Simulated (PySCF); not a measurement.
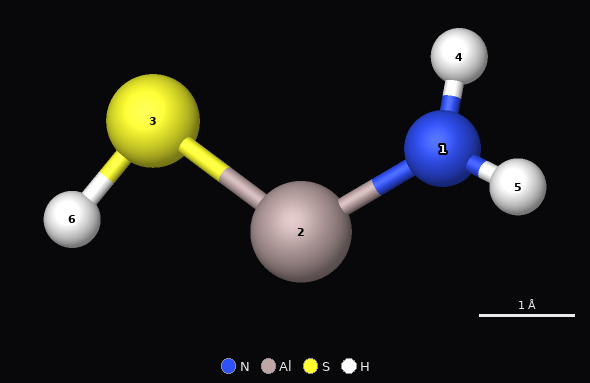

The structure (ball-and-stick view, seen at a tilt; atoms are numbered from 1 in the order of the input). Sticks mark near contacts. Bond lengths as drawn: Al–N 1.77 Å, Al–S 2.21 Å, H–N 1.01 Å and H–S 1.34 Å.

## Run report: AlNH$_{3}$S (charge +1), property calculation

System: AlNH$_{3}$S, charge +1.
Method: HF/ANO-pVDZ, RHF, dispersion D4 (PySCF 2.14.0).

The geometry is that of the parent species in another charge or spin state. The geometry comes from this level: PBE0-D4/def2-TZVP.

Input file (calc.py)
```python
import numpy
from pyscf import gto, scf, lo

mol = gto.M(
    atom='''
N     -1.718706     0.371709    -1.846451
Al     0.270042    -1.500065     0.085794
S      2.592893     0.582414     2.856888
H     -1.853254     2.271262    -1.763681
H     -2.878620    -0.318230    -3.187401
H      3.667391    -1.528033     3.767547
''',
    verbose=3,
    basis='ano-pvdz',
    spin=0,
    charge=1,
    max_memory=1860,
    unit='bohr',
)

myscf = scf.RHF(mol)
myscf = myscf.density_fit(auxbasis='def2-universal-jkfit')
myscf.disp = 'd4'
myscf.max_cycle = 100
myscf.kernel()
if not myscf.converged:
    myscf = myscf.newton().run(myscf.mo_coeff, myscf.mo_occ)

energy = myscf.e_tot
print('E = %.10f Eh' % energy)
myscf.analyze()
quad = myscf.quad_moment()
occ = myscf.mo_coeff[:, myscf.mo_occ > 0]
iaos = lo.vec_lowdin(lo.iao.iao(mol, occ), myscf.get_ovlp())
c = iaos.T @ myscf.get_ovlp() @ occ
pop_iao, q_iao = scf.hf.mulliken_pop(lo.iao.reference_mol(mol), (c * myscf.mo_occ[myscf.mo_occ > 0]) @ c.T, numpy.eye(c.shape[0]), verbose=0)
print('IAO charges', numpy.round(q_iao, 4))
```

Run on 1 thread of Arm Neoverse V1, 24 GiB of memory available, shared host.

Launch command:
```bash
OMP_NUM_THREADS=1 python calc.py
```

Output
```
converged SCF energy = -695.476363152339
E = -695.4763631523 Eh
**** MO energy ****
MO #1   energy= -92.1635745985528  occ= 2
MO #2   energy= -58.7925998611252  occ= 2
MO #3   energy= -15.7376556918049  occ= 2
MO #4   energy= -9.16720809037652  occ= 2
MO #5   energy= -6.84813447061859  occ= 2
MO #6   energy= -6.84779168884455  occ= 2
MO #7   energy= -6.84504643147834  occ= 2
MO #8   energy= -5.20070045304899  occ= 2
MO #9   energy= -3.51412715967166  occ= 2
MO #10  energy= -3.51358198079771  occ= 2
MO #11  energy= -3.51179551478892  occ= 2
MO #12  energy= -1.3125845709328   occ= 2
MO #13  energy= -1.15539692187307  occ= 2
MO #14  energy= -0.842498969441548 occ= 2
MO #15  energy= -0.805391004275102 occ= 2
MO #16  energy= -0.734458949348525 occ= 2
MO #17  energy= -0.649840784556334 occ= 2
MO #18  energy= -0.613523217069067 occ= 2
MO #19  energy= -0.575817666272647 occ= 2
MO #20  energy= -0.259887564194763 occ= 0
MO #21  energy= -0.124922535999133 occ= 0
MO #22  energy= -0.0662645536349218 occ= 0
MO #23  energy= -0.0343658850538895 occ= 0
MO #24  energy= 0.00284388417311998 occ= 0
MO #25  energy= 0.083616677578906  occ= 0
MO #26  energy= 0.0986408591930079 occ= 0
MO #27  energy= 0.114367252006592  occ= 0
MO #28  energy= 0.135399666976185  occ= 0
MO #29  energy= 0.137386763776756  occ= 0
MO #30  energy= 0.187497833717434  occ= 0
MO #31  energy= 0.199973124350437  occ= 0
MO #32  energy= 0.200715359475699  occ= 0
MO #33  energy= 0.265616535208243  occ= 0
MO #34  energy= 0.287565410266085  occ= 0
MO #35  energy= 0.397794257511503  occ= 0
MO #36  energy= 0.406381591711028  occ= 0
MO #37  energy= 0.46448847972958   occ= 0
MO #38  energy= 0.521192578446437  occ= 0
MO #39  energy= 0.567873280273061  occ= 0
MO #40  energy= 0.584960830266128  occ= 0
MO #41  energy= 0.612802191811994  occ= 0
MO #42  energy= 0.650197589594226  occ= 0
MO #43  energy= 0.795034896911633  occ= 0
MO #44  energy= 0.825355313192211  occ= 0
MO #45  energy= 0.909608199215285  occ= 0
MO #46  energy= 0.924699468987659  occ= 0
MO #47  energy= 0.983597089152583  occ= 0
MO #48  energy= 1.104246278396     occ= 0
MO #49  energy= 1.15213788734148   occ= 0
MO #50  energy= 1.2545940345398    occ= 0
MO #51  energy= 1.26558758372704   occ= 0
MO #52  energy= 1.2875884908821    occ= 0
MO #53  energy= 1.34346740618036   occ= 0
MO #54  energy= 1.417127202539     occ= 0
MO #55  energy= 1.41780807876817   occ= 0
MO #56  energy= 1.791039828409     occ= 0
MO #57  energy= 1.92265818748668   occ= 0
MO #58  energy= 2.10588750253041   occ= 0
MO #59  energy= 2.12560829570107   occ= 0
MO #60  energy= 2.22654754224347   occ= 0
MO #61  energy= 2.2459556045199    occ= 0
MO #62  energy= 2.34439621823583   occ= 0
MO #63  energy= 2.70039637205767   occ= 0
MO #64  energy= 3.77613298234963   occ= 0
MO #65  energy= 3.98005718449482   occ= 0
 ** Mulliken atomic charges  **
charge of    0N =     -0.71959
charge of    1Al =      1.18376
charge of    2S =     -0.11818
charge of    3H =      0.27894
charge of    4H =      0.25590
charge of    5H =      0.11916

WARN: System has nonzero charge 1; the dipole moment is origin-dependent.
Location of origin: [0. 0. 0.]

Dipole moment(X, Y, Z, Debye):  0.82565, -5.61956,  0.15155
Traceless quadrupole moment (Debye*A):

IAO charges [-0.9022  1.3173 -0.1538  0.3225  0.2993  0.1168]
```

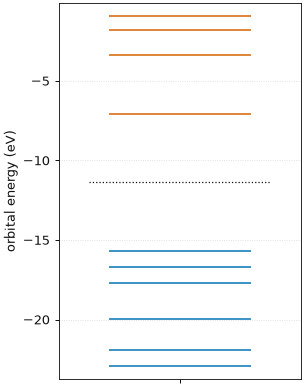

Orbital energies near the frontier; the dotted line parts filled from empty levels, and levels within 0.02 eV of each other stand side by side. Highest filled −15.67 eV, lowest empty −7.07 eV, 8.60 eV apart.

Key numbers

- outcome: converged
- total energy: −695.476363 hartree
- dispersion energy: −0.012694 hartree
- basis functions: 65
- HOMO: −15.67 eV
- LUMO: −7.07 eV
- wall time: 2.1 s
- peak memory: 0.14 GiB
